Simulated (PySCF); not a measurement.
Excited-state calculation, with input and output: C4H9FNPSi

C4H9FNPSi, computed with TDDFT B3LYP/6-311G**, vertical, IEF-PCM water (non-equilibrium linear response), core orbitals frozen in the response (PySCF 2.14.0).

The geometry comes from this level: GFN2-xTB. It belongs to a series of runs on one base structure; here: solvent water; B3LYP/6-311G**; 25 states.

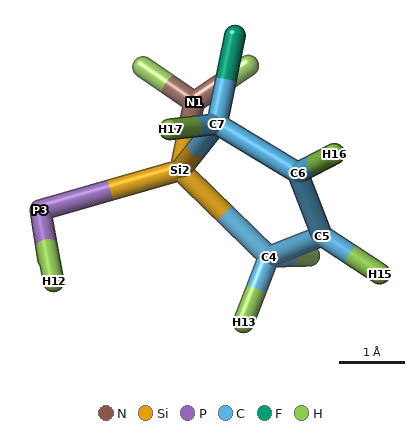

Figure 1. The structure (stick view, seen at an oblique angle; atoms are numbered from 1 in the order of the input).

### Results in brief

- outcome: converged
- total energy: −943.444022 hartree
- HOMO: −6.76 eV
- LUMO: −0.05 eV
- dipole moment: 2.07 D
- mean polarisability: 132.63 a.u.
- lowest singlet excitation: 5.64 eV
- hardware: 1 CPU thread, shared host
- wall time: 65 s
- peak memory: 1 GiB

Settings chosen away from the usual ones: solvent water; B3LYP/6-311G**; 25 states.

### Input
```
{"job": {"kind": "uv", "xc": "B3LYP", "basis": "6-311G**", "solvent": "water", "nstates": 25, "ntriplets": 2, "tda": false}, "charge": 0, "multiplicity": 1}
N      0.990922     2.004470    -0.085511
Si     0.633543     0.327045    -0.270472
P      2.361433    -0.604942    -1.367165
C      0.063436    -0.407862     1.406935
C     -1.379669    -0.740045     1.193642
C     -1.922702    -0.584809    -0.002553
C     -1.065672    -0.074588    -1.115982
F     -1.636299     1.072442    -1.670593
H      0.235881     2.625930     0.162966
H      1.581131     2.445042    -0.773529
H      3.232964    -0.438650    -0.308437
H      2.053484    -1.900884    -0.988705
H      0.610485    -1.309387     1.687247
H      0.169654     0.287886     2.239629
H     -1.948405    -1.109887     2.034994
H     -2.962911    -0.786194    -0.209691
H     -1.024273    -0.793537    -1.942684
```

The first line tells a small driver script what to run in PySCF; the rest is the geometry in Å.

Launched with:
```bash
OMP_NUM_THREADS=1 python <driver script> task.json out
```

### What the program printed
```
coarse grid: 15320 points
cycle   1  E = -943.3380195564  dE =  8.999e-01  |g| = 7.410e-01  |ddm| = 3.367e+00
cycle   2  E = -943.2511481112  dE =  8.687e-02  |g| = 1.017e+00  |ddm| = 1.278e+00
cycle   3  E = -943.4412224850  dE = -1.901e-01  |g| = 1.066e-01  |ddm| = 7.825e-01
cycle   4  E = -943.4432128752  dE = -1.990e-03  |g| = 4.850e-02  |ddm| = 1.129e-01
cycle   5  E = -943.4437451398  dE = -5.323e-04  |g| = 8.797e-03  |ddm| = 3.915e-02
cycle   6  E = -943.4437596814  dE = -1.454e-05  |g| = 4.545e-03  |ddm| = 9.784e-03
cycle   7  E = -943.4437640573  dE = -4.376e-06  |g| = 1.083e-03  |ddm| = 3.456e-03
final grid: 139632 points
cycle   8  E = -943.4440112067  dE = -2.746e-05  |g| = 7.288e-03  |ddm| = 2.453e-02
cycle   9  E = -943.4439997115  dE =  1.150e-05  |g| = 1.067e-02  |ddm| = 1.241e-02
cycle  10  E = -943.4440219828  dE = -2.227e-05  |g| = 8.058e-04  |ddm| = 7.338e-03
cycle  11  E = -943.4440220913  dE = -1.085e-07  |g| = 2.534e-04  |ddm| = 7.519e-04
cycle  12  E = -943.4440221046  dE = -1.328e-08  |g| = 7.896e-05  |ddm| = 2.293e-04
cycle  13  E = -943.4440221059  dE = -1.324e-09  |g| = 2.825e-05  |ddm| = 6.710e-05
cycle  14  E = -943.4440221061  dE = -1.744e-10  |g| = 7.001e-06  |ddm| = 2.335e-05
```

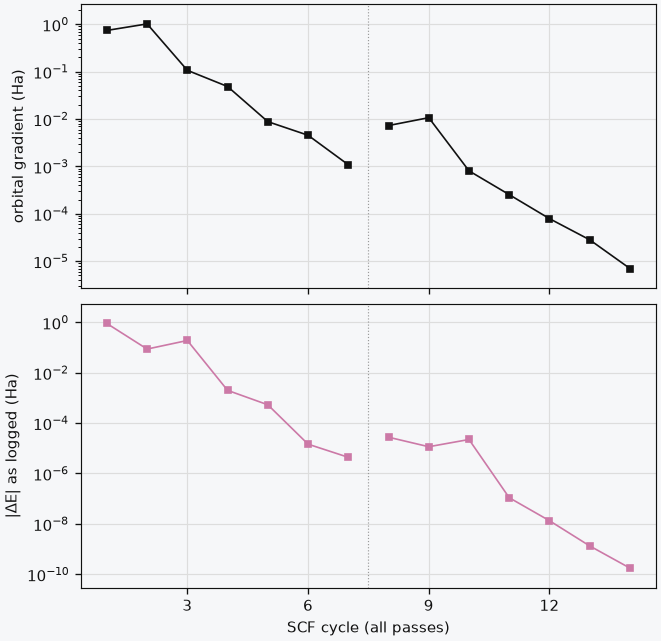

Figure 2. Convergence of the self-consistent field: orbital gradient and size of the energy change against the SCF cycle. The dotted line marks the change from a coarse to the final integration grid. The first 7 cycles use a coarse grid, the final grid takes over at cycle 8, and the field converges after 14 cycles in all.

```
converged SCF energy = -943.4440221061

Static polarisability (au): isotropic 132.630, principal 113.625 134.157 150.108

Singlet excitations
state   eV       nm        f      main configurations
  1   5.6449    219.6   0.00912   H->L 0.96
  2   6.2572    198.1   0.01440   H->L+1 0.63, H-1->L 0.27
  3   6.3094    196.5   0.03325   H-1->L 0.66, H->L+1 0.30
  4   6.4410    192.5   0.03139   H-2->L 0.69, H->L+2 0.13, H-2->L+1 0.08
  5   6.5811    188.4   0.01057   H->L+2 0.69, H-1->L+1 0.12
  6   6.6267    187.1   0.03342   H-1->L+1 0.67, H->L+2 0.13
  7   6.8379    181.3   0.01632   H->L+3 0.89
  8   6.9913    177.3   0.08368   H-2->L+1 0.58, H-3->L 0.19, H-1->L+2 0.10
  9   7.0290    176.4   0.02179   H-1->L+3 0.56, H-1->L+2 0.12, H-3->L 0.11
 10   7.0611    175.6   0.36190   H-1->L+2 0.58, H-1->L+3 0.13, H-1->L+1 0.09
 11   7.0948    174.8   0.09193   H-2->L+2 0.33, H-3->L 0.24, H-1->L+3 0.20
 12   7.1357    173.8   0.08429   H-2->L+2 0.47, H->L+4 0.22, H-3->L 0.16
 13   7.2115    171.9   0.05879   H->L+4 0.59, H-3->L 0.14
 14   7.3550    168.6   0.00360   H-2->L+3 0.87
 15   7.5739    163.7   0.03698   H->L+5 0.53, H-3->L+1 0.22, H-1->L+4 0.14
 16   7.5874    163.4   0.01761   H->L+5 0.34, H-1->L+4 0.24, H-3->L+1 0.15
 17   7.6397    162.3   0.03381   H-2->L+4 0.48, H-3->L+1 0.24, H-5->L 0.08
 18   7.7063    160.9   0.04004   H-1->L+4 0.43, H-5->L 0.24, H-3->L+1 0.20
 19   7.7995    159.0   0.02943   H-5->L 0.50, H-2->L+5 0.14, H-3->L+1 0.09
 20   7.8865    157.2   0.03654   H-3->L+2 0.71, H-4->L 0.11, H-1->L+5 0.09
 21   7.9461    156.0   0.00365   H-4->L 0.79
 22   8.0199    154.6   0.02749   H-2->L+5 0.39, H-1->L+5 0.15, H-2->L+4 0.08
 23   8.1175    152.7   0.00636   H-3->L+3 0.39, H->L+7 0.25, H-2->L+5 0.14
 24   8.1359    152.4   0.09055   H-1->L+5 0.45, H-3->L+3 0.28
 25   8.2035    151.1   0.03153   H->L+6 0.40, H->L+7 0.32, H-1->L+5 0.12

Triplet excitations (Tamm-Dancoff, eV): 4.5151 5.4564
```

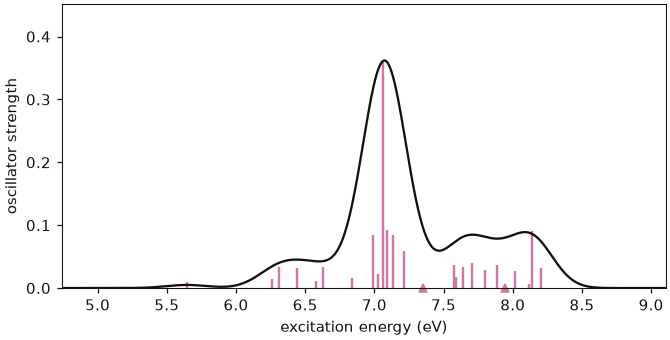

Figure 3. Computed excitations as sticks (degenerate states added up, dark ones marked on the axis), with a Gaussian envelope of 0.35 eV full width at half maximum, scaled to the tallest. Of the 25 states the lowest lies at 5.64 eV (f = 0.009); the strongest line is at 7.06 eV, or 176 nm (f = 0.362).

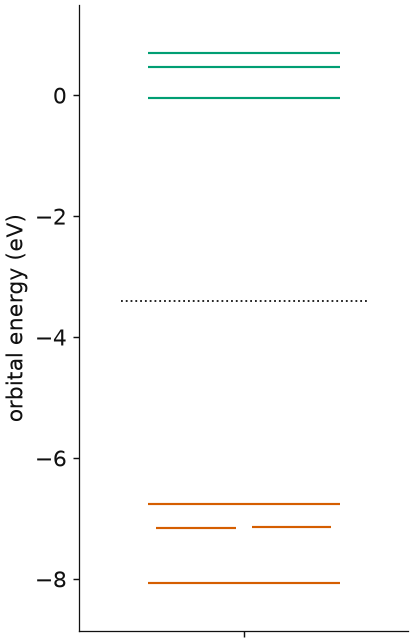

Figure 4. Orbital energies near the frontier; the dotted line parts filled from empty levels, and levels within 0.02 eV of each other stand side by side. Highest filled −6.76 eV, lowest empty −0.05 eV, 6.71 eV apart.

Hardware used: one thread of Intel Xeon Platinum 8488C. The machine was shared with other jobs.
